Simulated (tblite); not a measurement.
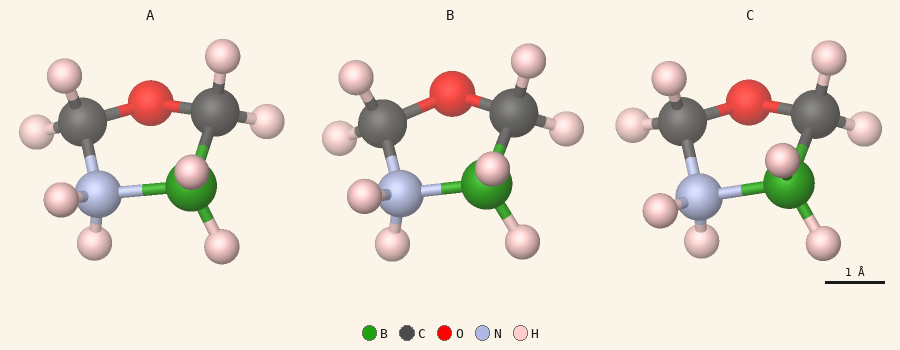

3 geometries from one relaxation of C2H8BNO, in shuffled order. The picture is a ball-and-stick view, seen at a tilt.

The calculation used GFN2-xTB geometry optimisation, gas phase (tblite). 

> Put them in the order of the run, from the start to the converged end.

B, A, C. They are steps 0, 16, 54, at +0.464 eV, +0.026 eV relative to the last. After 54 geometry steps the energy has fallen by 0.464 eV. The atom that moves furthest after the best rigid fit is an H atom (0.32 Å). By element the largest moves are H 0.32 Å, O 0.17 Å, B 0.13 Å, N 0.10 Å, C 0.07 Å. Among the contacts that change: B–N 1.528 → 1.654 Å, B–C 1.576 → 1.645 Å, C–O 1.389 → 1.452 Å, C–O 1.415 → 1.369 Å. Among the angles between lasting bonds that change: C–B–N 103.2° → 97.4°, O–C–H 110.2° → 105.3°, B–C–H 110.8° → 115.6°. Groups turn about C–N by about 20°.

Time and hardware: the GFN2-xTB geometry optimisation behind this (13 atoms in its input) needed 0.32 s of wall time on one thread of Arm Neoverse N1, with a peak memory of 0.18 GiB. The host was shared, so the time is rough.
